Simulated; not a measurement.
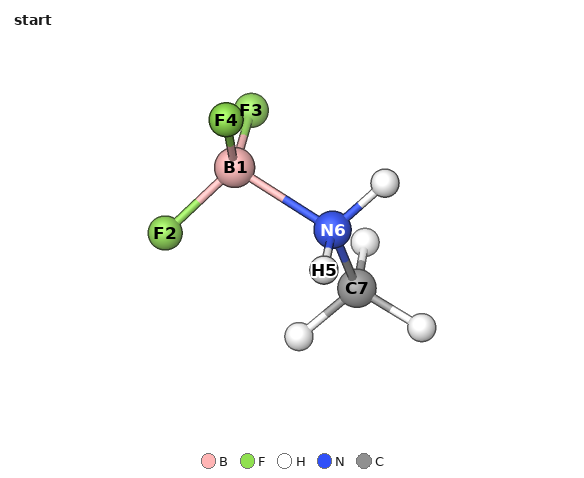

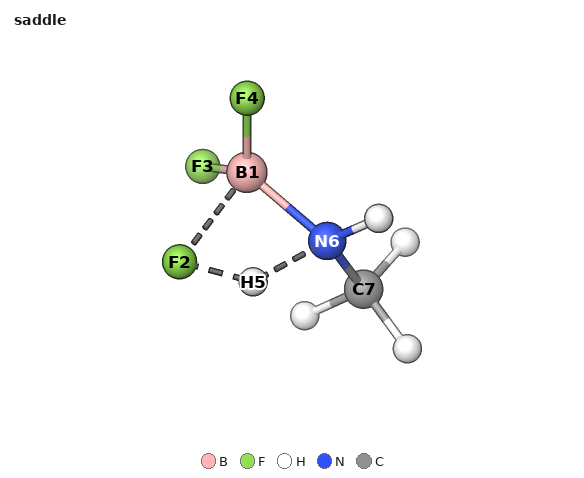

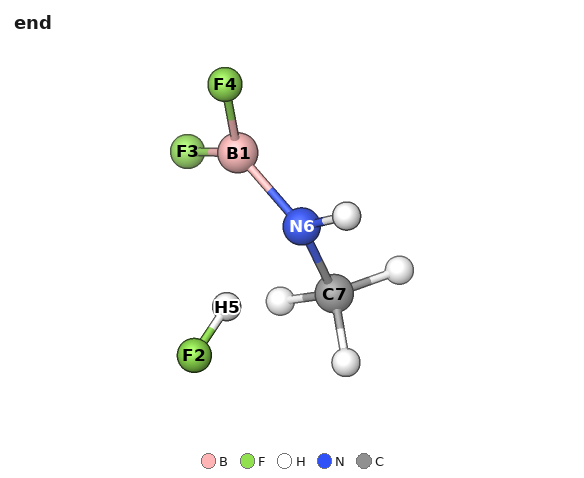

A saddle point and the two end points reached downhill from it. Broken sticks mark bonds that form or break. The species is neutral and a spin singlet. Geometries: PBE0-D4/def2-TZVP; all other levels are single points on them, and energies count from the start as drawn. Program: an electronic-structure code. In CBS estimates cores are frozen, and CCSD(T) − MP2 is taken in the smaller basis.

Which bonds form and which break from start to end?

Formed: F2–H5; broken: B1–F2, H5–N6. At the saddle point F2···H5 is 1.09 Å, B1···F2 is 1.84 Å, H5···N6 is 1.37 Å.

Give the electronic barrier and the reaction energy from start to end in kJ/mol (no zero-point energy) with CCSD(T)/CBS (MP2 limit from def2-TZVPP and def2-QZVPP plus CCSD(T) − MP2).

| level | barrier | reaction energy |
| --- | --- | --- |
| CCSD(T)/CBS (MP2 limit from def2-TZVPP and def2-QZVPP plus CCSD(T) − MP2) | 177.9 | +111.0 |
